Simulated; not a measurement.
Geometry relaxation of La2Hg2S (part 1 of 3)

- system: La2Hg2S (slab, 5 atoms in the cell)
- method: DFT PBEsol, scalar-relativistic, plane waves, PAW, no spin polarisation

The input holds or restrains some coordinates. Forces given for the steps count only the free coordinates. It belongs to a series of runs on one base structure; here: S over the place (0/4, 0/4) of the surface cell, its height relaxed. Figures and captions count atoms from 1; the log counts them from 0 in places.

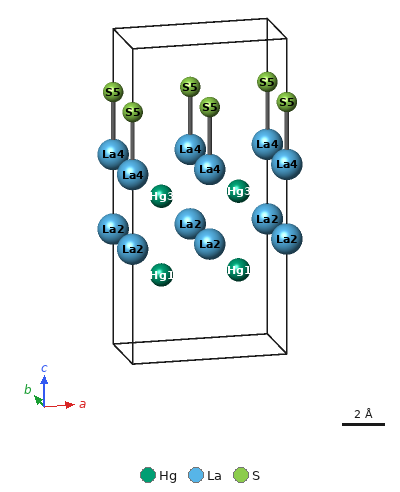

Figure 1. The starting structure (ball-and-stick view of the 2 × 1 repeat of the cell, with the vacuum cut short, seen slightly off an axis; atoms are numbered from 1 in the order of the input). An atom can appear more than once, as a periodic image.

Input file:
```yaml
crystal:
  lattice:
    - [3.8369977981, 0.0, 0.0]
    - [0.0, 3.8369977981, 0.0]
    - [0.0, 0.0, 24.7554966972]
  atoms:
    - { symbol: Hg, position: [0.5, 0.5, 0.3433580874] }
    - { symbol: La, position: [0.0, 0.0, 0.420855983] }
    - { symbol: Hg, position: [0.5, 0.5, 0.5021717153] }
    - { symbol: La, position: [0.0, 0.0, 0.5715121025] }
    - { symbol: S, position: [0.0, 0.0, 0.6975447182] }
basis:
  ecutwfc: 420
kpoints:
  mp_grid: { grid: [8, 8, 1] }
hamiltonian:
  xc: pbesol
scf:
  occupations: { method: gaussian, width: 0.1 }
output:
  forces: true
  eigenvalues: true
  write_density: true
  write_potential: true
  elf: true
  volumetric_format: npy
relax:
  adjacent_minimum: "off"
  f_tol: 0.02
  max_steps: 25
  constraints: [{ sites: [0, 1, 2, 3] }, { site: 4, fix: xy }]
efield:
  axis: 3
  dipole_correction: true
  ramp_width: 0.04
```

Hardware: 2 threads of Arm Neoverse N1, 24 GiB of memory available, shared host.

Run as:
```bash
dft run input.yaml --threads 2 --pin off --max-ram 5632MiB --backend cpu --events-out ev --progress --plain --runs-dir out
```

The program's output:
```
Engine: dft, aarch64-unknown-linux-gnu
Pseudopotentials: kind: paw
Pseudopotential: Hg, paw, valence charge 20, recommended cutoff 420 eV (normal), Hg.paw
Pseudopotential: La, paw, valence charge 11, recommended cutoff 420 eV (normal), La.paw
Pseudopotential: S, paw, valence charge 6, recommended cutoff 420 eV (normal), S.paw
Functional definition: PBEsol
  exchange = pbesol_x
  correlation = pbesol_c
Crystal: 5 atoms, lattice volume = 364.464 Å³
Basis set: ecut = 420 eV, 7155 PW (Γ), exchange–correlation on 54×54×360 points (8 copies of the dense FFT grid, shifted against one another)
Bands: 41, of which v1, the nominal top of the filled ones, is band 34 counted from 1 (33 counted from 0)
Symmetry: 8 space group operations
Space group: P4mm (ITA 99), of the structure as read, at distance tolerance 7.1e-5 Å
k-points: 15 of 64
Non-local potential: Hg, projectors of the file, l = 0: 3, l = 1: 2, l = 2: 2, l = 3: 1
Non-local potential: La, projectors of the file, l = 0: 3, l = 1: 2, l = 2: 2, l = 3: 3
Non-local potential: S, projectors of the file, l = 0: 2, l = 1: 2, l = 2: 2
PAW form: soft (Blöchl's): semilocal exchange-correlation on the pseudo side does not see the compensation charge
PAW frozen core: Hg, regenerated for the run's functional, and the local potential with it (the file was generated under x = pbe(κ = 0.804, μ = 0.2195149727645171), c = pbe(β = 0.06672455060314922))
PAW frozen core: La, regenerated for the run's functional, and the local potential with it (the file was generated under x = pbe(κ = 0.804, μ = 0.2195149727645171), c = pbe(β = 0.06672455060314922))
PAW frozen core: S, regenerated for the run's functional, and the local potential with it (the file was generated under x = pbe(κ = 0.804, μ = 0.2195149727645171), c = pbe(β = 0.06672455060314922))
PAW one-centre angular grid: Hg, 590 points (default); XC on 64 Gauss nodes
PAW one-centre angular grid: La, 590 points (default); XC on 64 Gauss nodes
PAW one-centre angular grid: S, 110 points (default); XC on 64 Gauss nodes
Initial density: superposition of atomic densities (neutral atoms: chi_scale 0, normalization atom), corrected by the library's trained network
Initial wavefunctions: pseudopotential atomic-orbital guess
Functional: x = pbesol(κ = 0.804, μ = 0.12345679012345678), c = pbesol(β = 0.046)
SCF iter   1: F=—  HF=-40543.438177 eV  |F-HF|=—  |Δ(HF+E_count)|=         —  Δρ=1.60e-2  dr2=2.48e1  ethr=1.77e-3  p=-0.302 e·Å  D=-1.50e-1 V/Å  ΔV_dip=3.71 eV  dr2_dipole=1.40e1  V_vac-E_F(+/−)=7.32/3.61 eV  ⟨swp⟩=11.1  Hψ=3104  notcnv=0
efield: sawtooth ramp at fractional position 0.0005 (placed from the atoms, in the widest stretch of the axis that holds none; the zero of the levels goes with the place), width 0.0400; the density the first Hamiltonian is built on has a dipole p = -0.302 e·Å; the dipole correction subtracts the counter field D = -1.50e-1 V/Å, which shifts the + side's vacuum level by +3.71 eV against the − side's; the planar-averaged density in the ramp window peaks in size at 1.4e-5 e/Å³
preconditioner: auto → LDOS  [metal: Δε(μ)=0.012 eV  Ē_g=9.124 eV  σ=0.100 eV  W_gap=0.07  n_scr=52 (ndim 8)  ℏωp=13.5 eV  f_vac=0.524  D(μ)=7.83/eV (n_scr^D=50)  β→1.0]
SCF iter   2: F=—  HF=-40543.094606 eV  |F-HF|=—  |Δ(HF+E_count)|=   3.44e-1  Δρ=5.67e-3  dr2=2.37e0  ethr=1.77e-3  p=-0.269 e·Å  D=-1.34e-1 V/Å  ΔV_dip=3.30 eV  dr2_dipole=1.35e0  V_vac-E_F(+/−)=7.16/3.85 eV  ⟨swp⟩=3.9  Hψ=931  notcnv=0  defer=12
SCF iter   3: F=—  HF=-40543.052202 eV  |F-HF|=—  |Δ(HF+E_count)|=   4.24e-2  Δρ=2.42e-3  dr2=1.36e-1  ethr=1.77e-3  p=-0.248 e·Å  D=-1.23e-1 V/Å  ΔV_dip=3.04 eV  dr2_dipole=3.29e-2  V_vac-E_F(+/−)=7.08/4.03 eV  ⟨swp⟩=4.4  Hψ=828  notcnv=0  defer=15
SCF iter   4: F=—  HF=-40543.051577 eV  |F-HF|=—  |Δ(HF+E_count)|=   6.25e-4  Δρ=8.73e-4  dr2=2.55e-2  ethr=2.00e-4  p=-0.243 e·Å  D=-1.21e-1 V/Å  ΔV_dip=2.99 eV  dr2_dipole=5.79e-3  V_vac-E_F(+/−)=7.05/4.06 eV  ⟨swp⟩=2.7  Hψ=813  notcnv=0  defer=14
SCF iter   5: F=—  HF=-40543.051900 eV  |F-HF|=—  |Δ(HF+E_count)|=   3.23e-4  Δρ=2.69e-4  dr2=3.58e-3  ethr=3.74e-5  p=-0.242 e·Å  D=-1.20e-1 V/Å  ΔV_dip=2.98 eV  dr2_dipole=1.94e-3  V_vac-E_F(+/−)=7.05/4.07 eV  ⟨swp⟩=1.8  Hψ=666  notcnv=0  defer=15
SCF iter   6: F=—  HF=-40543.051670 eV  |F-HF|=—  |Δ(HF+E_count)|=   2.30e-4  Δρ=6.71e-5  dr2=9.22e-5  ethr=5.27e-6  p=-0.242 e·Å  D=-1.20e-1 V/Å  ΔV_dip=2.97 eV  dr2_dipole=3.24e-5  V_vac-E_F(+/−)=7.04/4.07 eV  ⟨swp⟩=1.7  Hψ=645  notcnv=0  defer=15
SCF iter   7: F=—  HF=-40543.051687 eV  |F-HF|=—  |Δ(HF+E_count)|=   1.67e-5  Δρ=2.97e-5  dr2=1.64e-5  ethr=1.47e-8  p=-0.241 e·Å  D=-1.20e-1 V/Å  ΔV_dip=2.97 eV  dr2_dipole=7.23e-6  V_vac-E_F(+/−)=7.04/4.08 eV  ⟨swp⟩=34.0  Hψ=9041  notcnv=0
iter 8 did not close the SCF: its close was put off until two iterations running show no level that it waits for move by more than its bar (scf_convergence_deferred on its scf_iter line)
SCF iter   8: F=-40543.051686 eV  HF=-40543.051687 eV  |F-HF|=7.35e-7  |Δ(HF+E_count)|=   1.66e-7  Δρ=1.22e-5  dr2=1.09e-6  ethr=1.47e-8  p=-0.242 e·Å  D=-1.20e-1 V/Å  ΔV_dip=2.97 eV  dr2_dipole=1.31e-7  V_vac-E_F(+/−)=7.04/4.07 eV  ⟨swp⟩=18.5  Hψ=6636  notcnv=0
SCF iter   9: F=-40543.051687 eV  HF=-40543.051687 eV  |F-HF|=2.23e-7  |Δ(HF+E_count)|=   4.56e-8  Δρ=4.05e-6  dr2=2.54e-7  ethr=1.61e-9  p=-0.242 e·Å  D=-1.20e-1 V/Å  ΔV_dip=2.97 eV  dr2_dipole=7.91e-8  V_vac-E_F(+/−)=7.04/4.07 eV  ⟨swp⟩=11.0  Hψ=5485  notcnv=0
SCF 1 converged in 9 iterations: F = -40543.051687 eV  dr2 = 2.54e-7
  greatest PAW one-centre occupation: 1.000 electrons in one spin orbital (limit 2), on the Hg atom at site 2 (counted from 0), in its partial waves of l = 0
relax step   1: F+E_penalty+E_count = -40543.05168662 eV  Δ(F+E_penalty+E_count) = +0.000e0 eV  max|allowed force component| = 2.015e0 eV/Å  Δτ_max = 0.0000 Å  (9 SCF iters, dr2 threshold 1.00e-5 eV, accepted)
Initial density: handed on by an earlier stage of this run
Initial wavefunctions: those handed on with the density
iter 1 solved again at ethr=2.72e-3 eV; its pass at ethr=3.10e-3 eV (dr2=1.85e0 eV) is discarded
SCF iter   1: F=—  HF=-40543.494466 eV  |F-HF|=—  |Δ(HF+E_count)|=         —  Δρ=5.31e-3  dr2=1.85e0  ethr=2.72e-3  p=-0.242 e·Å  D=-1.20e-1 V/Å  ΔV_dip=2.97 eV  dr2_dipole=8.21e-1  V_vac-E_F(+/−)=7.12/4.16 eV  ⟨swp⟩=1.0  Hψ=1740  notcnv=0  defer=7
efield: sawtooth ramp at fractional position 0.0005 (handed on by an earlier solve), width 0.0400; the density the first Hamiltonian is built on has a dipole p = -0.242 e·Å; the dipole correction subtracts the counter field D = -1.20e-1 V/Å, which shifts the + side's vacuum level by +2.97 eV against the − side's; the planar-averaged density in the ramp window peaks in size at 5.6e-6 e/Å³
preconditioner: auto → LDOS  [metal: Δε(μ)=0.036 eV  Ē_g=9.116 eV  σ=0.100 eV  W_gap=0.20  n_scr=52 (ndim 8)  ℏωp=13.5 eV  f_vac=0.531  D(μ)=6.18/eV (n_scr^D=32)  β→1.0]
SCF iter   2: F=—  HF=-40543.451482 eV  |F-HF|=—  |Δ(HF+E_count)|=   4.30e-2  Δρ=1.79e-3  dr2=1.44e-1  ethr=2.71e-3  p=-0.247 e·Å  D=-1.22e-1 V/Å  ΔV_dip=3.03 eV  dr2_dipole=6.59e-2  V_vac-E_F(+/−)=7.07/4.04 eV  ⟨swp⟩=3.7  Hψ=1100  notcnv=0  defer=11
SCF iter   3: F=—  HF=-40543.450429 eV  |F-HF|=—  |Δ(HF+E_count)|=   1.05e-3  Δρ=4.91e-4  dr2=3.93e-3  ethr=2.11e-4  p=-0.243 e·Å  D=-1.21e-1 V/Å  ΔV_dip=2.99 eV  dr2_dipole=5.59e-4  V_vac-E_F(+/−)=7.04/4.05 eV  ⟨swp⟩=2.5  Hψ=767  notcnv=0  defer=14
SCF iter   4: F=—  HF=-40543.449700 eV  |F-HF|=—  |Δ(HF+E_count)|=   7.29e-4  Δρ=2.29e-4  dr2=5.48e-4  ethr=5.78e-6  p=-0.243 e·Å  D=-1.21e-1 V/Å  ΔV_dip=2.99 eV  dr2_dipole=1.17e-4  V_vac-E_F(+/−)=7.03/4.05 eV  ⟨swp⟩=2.6  Hψ=979  notcnv=0  defer=14
SCF iter   5: F=-40543.449644 eV  HF=-40543.449680 eV  |F-HF|=3.55e-5  |Δ(HF+E_count)|=   1.98e-5  Δρ=5.75e-5  dr2=3.63e-5  ethr=1.47e-7  p=-0.243 e·Å  D=-1.21e-1 V/Å  ΔV_dip=2.99 eV  dr2_dipole=9.26e-6  V_vac-E_F(+/−)=7.03/4.05 eV  ⟨swp⟩=28.1  Hψ=8410  notcnv=0
SCF 2 converged in 5 iterations: F = -40543.449644 eV  dr2 = 3.63e-5
  Residual-converged pass: ⟨swp⟩=1.1  Hψ=676  notcnv=0  max |occ|·‖R‖ = 7.0e-9 eV (tolerance 1.0e-8 eV)  dr2=3.63e-5  dr2_onsite=7.09e-7  max |Δocc| = 9.6e-13
relax step   2: F+E_penalty+E_count = -40543.44964441 eV  Δ(F+E_penalty+E_count) = -3.980e-1 eV  max|allowed force component| = 2.036e0 eV/Å  Δτ_max = 0.1950 Å  (5 SCF iters, dr2 threshold 1.00e-4 eV, accepted)
SCF iter   1: F=—  HF=-40543.893176 eV  |F-HF|=—  |Δ(HF+E_count)|=         —  Δρ=5.68e-3  dr2=2.28e0  ethr=3.10e-3  p=-0.243 e·Å  D=-1.21e-1 V/Å  ΔV_dip=2.99 eV  dr2_dipole=9.36e-1  V_vac-E_F(+/−)=7.14/4.16 eV  ⟨swp⟩=2.5  Hψ=1144  notcnv=0  defer=7
efield: sawtooth ramp at fractional position 0.0005 (handed on by an earlier solve), width 0.0400; the density the first Hamiltonian is built on has a dipole p = -0.243 e·Å; the dipole correction subtracts the counter field D = -1.21e-1 V/Å, which shifts the + side's vacuum level by +2.99 eV against the − side's; the planar-averaged density in the ramp window peaks in size at 5.7e-6 e/Å³
preconditioner: auto → LDOS  [metal: Δε(μ)=0.022 eV  Ē_g=9.166 eV  σ=0.100 eV  W_gap=0.12  n_scr=52 (ndim 8)  ℏωp=13.5 eV  f_vac=0.539  D(μ)=4.51/eV (n_scr^D=10)  β→1.0]
SCF iter   2: F=—  HF=-40543.843707 eV  |F-HF|=—  |Δ(HF+E_count)|=   4.95e-2  Δρ=3.29e-3  dr2=8.97e-1  ethr=3.10e-3  p=-0.254 e·Å  D=-1.26e-1 V/Å  ΔV_dip=3.12 eV  dr2_dipole=4.22e-1  V_vac-E_F(+/−)=7.03/3.91 eV  ⟨swp⟩=3.0  Hψ=868  notcnv=0  defer=12
SCF iter   3: F=—  HF=-40543.829895 eV  |F-HF|=—  |Δ(HF+E_count)|=   1.38e-2  Δρ=8.05e-4  dr2=2.40e-2  ethr=1.32e-3  p=-0.247 e·Å  D=-1.23e-1 V/Å  ΔV_dip=3.04 eV  dr2_dipole=6.47e-3  V_vac-E_F(+/−)=7.05/4.01 eV  ⟨swp⟩=2.5  Hψ=680  notcnv=0  defer=15
SCF iter   4: F=—  HF=-40543.828029 eV  |F-HF|=—  |Δ(HF+E_count)|=   1.87e-3  Δρ=2.29e-4  dr2=4.80e-4  ethr=3.52e-5  p=-0.245 e·Å  D=-1.22e-1 V/Å  ΔV_dip=3.01 eV  dr2_dipole=3.28e-5  V_vac-E_F(+/−)=7.01/4.00 eV  ⟨swp⟩=2.0  Hψ=981  notcnv=0  defer=13
SCF iter   5: F=-40543.827911 eV  HF=-40543.828033 eV  |F-HF|=1.22e-4  |Δ(HF+E_count)|=   4.01e-6  Δρ=7.28e-5  dr2=9.17e-5  ethr=1.47e-7  p=-0.245 e·Å  D=-1.22e-1 V/Å  ΔV_dip=3.02 eV  dr2_dipole=4.14e-5  V_vac-E_F(+/−)=7.02/4.00 eV  ⟨swp⟩=28.1  Hψ=8583  notcnv=0
SCF iter   6: F=-40543.828029 eV  HF=-40543.828029 eV  |F-HF|=7.52e-8  |Δ(HF+E_count)|=   3.70e-6  Δρ=2.01e-5  dr2=1.90e-6  ethr=1.35e-7  p=-0.245 e·Å  D=-1.22e-1 V/Å  ΔV_dip=3.01 eV  dr2_dipole=2.00e-9  V_vac-E_F(+/−)=7.02/4.01 eV  ⟨swp⟩=15.3  Hψ=6480  notcnv=0
SCF 3 converged in 6 iterations: F = -40543.828029 eV  dr2 = 1.90e-6
relax step   3: F+E_penalty+E_count = -40543.82802922 eV  Δ(F+E_penalty+E_count) = -3.784e-1 eV  max|allowed force component| = 1.775e0 eV/Å  Δτ_max = 0.1950 Å  (6 SCF iters, dr2 threshold 1.00e-4 eV, accepted)
SCF iter   1: F=—  HF=-40544.201538 eV  |F-HF|=—  |Δ(HF+E_count)|=         —  Δρ=6.52e-3  dr2=2.75e0  ethr=3.10e-3  p=-0.245 e·Å  D=-1.22e-1 V/Å  ΔV_dip=3.01 eV  dr2_dipole=9.72e-1  V_vac-E_F(+/−)=7.17/4.16 eV  ⟨swp⟩=2.7  Hψ=1278  notcnv=0  defer=8
efield: sawtooth ramp at fractional position 0.0005 (handed on by an earlier solve), width 0.0400; the density the first Hamiltonian is built on has a dipole p = -0.245 e·Å; the dipole correction subtracts the counter field D = -1.22e-1 V/Å, which shifts the + side's vacuum level by +3.01 eV against the − side's; the planar-averaged density in the ramp window peaks in size at 5.6e-6 e/Å³
preconditioner: auto → LDOS  [metal: Δε(μ)=0.036 eV  Ē_g=9.203 eV  σ=0.100 eV  W_gap=0.20  n_scr=52 (ndim 8)  ℏωp=13.5 eV  f_vac=0.547  D(μ)=4.39/eV (n_scr^D=10)  β→1.0]
SCF iter   2: F=—  HF=-40544.148109 eV  |F-HF|=—  |Δ(HF+E_count)|=   5.34e-2  Δρ=4.45e-3  dr2=1.44e0  ethr=3.10e-3  p=-0.259 e·Å  D=-1.29e-1 V/Å  ΔV_dip=3.19 eV  dr2_dipole=6.37e-1  V_vac-E_F(+/−)=6.95/3.76 eV  ⟨swp⟩=3.3  Hψ=966  notcnv=0  defer=15
SCF iter   3: F=—  HF=-40544.105876 eV  |F-HF|=—  |Δ(HF+E_count)|=   4.22e-2  Δρ=1.18e-3  dr2=6.17e-2  ethr=2.12e-3  p=-0.248 e·Å  D=-1.23e-1 V/Å  ΔV_dip=3.04 eV  dr2_dipole=1.70e-2  V_vac-E_F(+/−)=7.02/3.98 eV  ⟨swp⟩=2.7  Hψ=726  notcnv=0  defer=16
SCF iter   4: F=—  HF=-40544.104335 eV  |F-HF|=—  |Δ(HF+E_count)|=   1.54e-3  Δρ=3.41e-4  dr2=8.23e-4  ethr=9.08e-5  p=-0.246 e·Å  D=-1.22e-1 V/Å  ΔV_dip=3.02 eV  dr2_dipole=2.48e-8  V_vac-E_F(+/−)=7.02/3.99 eV  ⟨swp⟩=2.1  Hψ=922  notcnv=0  defer=14
SCF iter   5: F=—  HF=-40544.104083 eV  |F-HF|=—  |Δ(HF+E_count)|=   2.52e-4  Δρ=9.92e-5  dr2=7.20e-5  ethr=1.21e-6  p=-0.245 e·Å  D=-1.22e-1 V/Å  ΔV_dip=3.01 eV  dr2_dipole=1.69e-5  V_vac-E_F(+/−)=7.00/3.99 eV  ⟨swp⟩=2.4  Hψ=1050  notcnv=0  defer=13
SCF iter   6: F=-40544.104030 eV  HF=-40544.104085 eV  |F-HF|=5.52e-5  |Δ(HF+E_count)|=   2.29e-6  Δρ=4.38e-5  dr2=4.55e-5  ethr=1.06e-7  p=-0.245 e·Å  D=-1.22e-1 V/Å  ΔV_dip=3.01 eV  dr2_dipole=1.62e-5  V_vac-E_F(+/−)=7.00/3.99 eV  ⟨swp⟩=28.1  Hψ=8223  notcnv=0
SCF 4 converged in 6 iterations: F = -40544.104030 eV  dr2 = 4.55e-5
```

Timing: the PBEsol relaxation behind this (5 atoms in its input) took 3.4 min on 2 threads of Arm Neoverse N1. The machine was shared, and the program was a development build.
